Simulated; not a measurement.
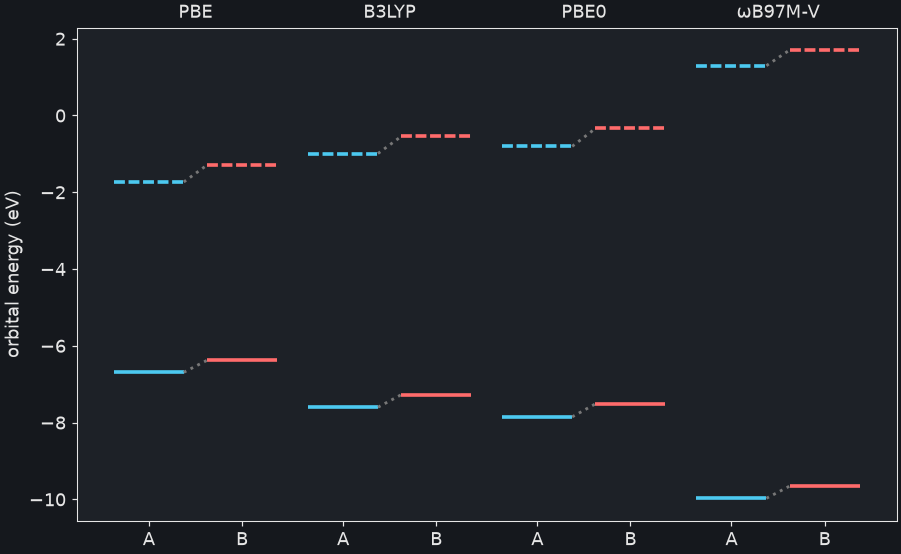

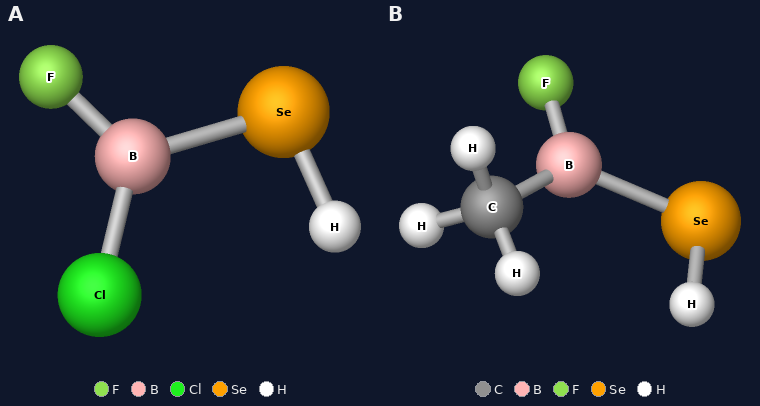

One change: A, BHSeClF (SMILES FB(Cl)[SeH]), becomes B, CH₄BFSe (SMILES CB(F)[SeH]). Cl on B is replaced by CH₃. HOMO (solid) and LUMO (dashed) computed in def2-TZVPP at PBE0-D4/def2-TZVP geometries, both minima by their frequencies, gas phase. Empty levels above zero depend strongly on the basis.

### What does the change do to HOMO and LUMO?

PBE: the HOMO rises by 0.31 eV, the LUMO rises by 0.44 eV, and the separation goes from 4.96 to 5.09 eV. B3LYP: the HOMO rises by 0.33 eV, the LUMO rises by 0.45 eV, and the separation goes from 6.61 to 6.73 eV. PBE0: the HOMO rises by 0.34 eV, the LUMO rises by 0.47 eV, and the separation goes from 7.05 to 7.17 eV. ωB97M-V: the HOMO rises by 0.32 eV, the LUMO rises by 0.41 eV, and the separation goes from 11.27 to 11.36 eV.

### Do the functionals agree on the effect?

They agree on the direction for both levels; the HOMO shift lies between 0.31 and 0.34 eV and the LUMO shift between 0.41 and 0.47 eV, while the separations themselves differ by up to 6.3 eV between functionals.
